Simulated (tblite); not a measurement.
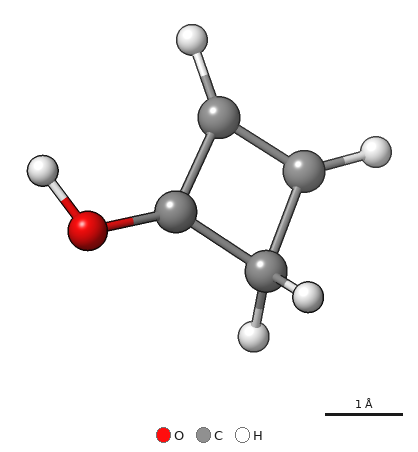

Starting structure of C4H5O (multiplicity 2). The picture is a ball-and-stick view, seen at a tilt.

These are results of tblite 0.8.0, GFN2-xTB geometry optimisation, gas phase, not measurements.

```xyz
10

O    -2.0261   -0.0538    0.1908
C    -0.7024   -0.0282    0.0509
C     0.3223    1.0491    0.2382
C     1.2759    0.1619   -0.1004
C     0.2847   -1.0156   -0.2818
H    -2.3817    0.8212    0.4462
H     0.3005    2.1057    0.5002
H     2.3630    0.2209   -0.1814
H     0.2036   -1.4098   -1.3053
H     0.3691   -1.8468    0.4202
```

Where does the relaxation end?

The energy falls by 37.0 kJ/mol in 16 geometry steps. The atom that moves furthest after the best rigid fit is C2 (0.085 Å). By element the largest moves are C 0.085 Å, H 0.061 Å, O 0.030 Å. Near-neighbour distances that change, for instance: C2–C3 1.499 → 1.386 Å, C2–C5 1.435 → 1.513 Å, C3–C4 1.346 → 1.391 Å, C4–C5 1.550 → 1.518 Å. Bond angles that change, for instance: O1–C2–C3 132.9° → 137.6°, C2–C3–C4 88.8° → 93.0°, O1–C2–C5 134.0° → 130.3°. Cost: 0.1 s on 1 thread of Intel(R) Xeon(R) Processor @ 2.70GHz, with other jobs on the host.

Final geometry:

```xyz
10

O    -2.0415   -0.0291    0.1955
C    -0.7021    0.0520    0.0799
C     0.2823    1.0172    0.2262
C     1.3029    0.1302   -0.1003
C     0.3140   -1.0066   -0.2890
H    -2.4031    0.8283    0.4507
H     0.2620    2.0593    0.4921
H     2.3653    0.1877   -0.1913
H     0.2293   -1.4011   -1.3003
H     0.3997   -1.8333    0.4142
```

The end point in the same view:

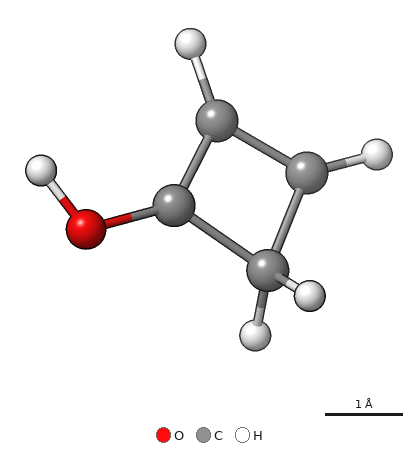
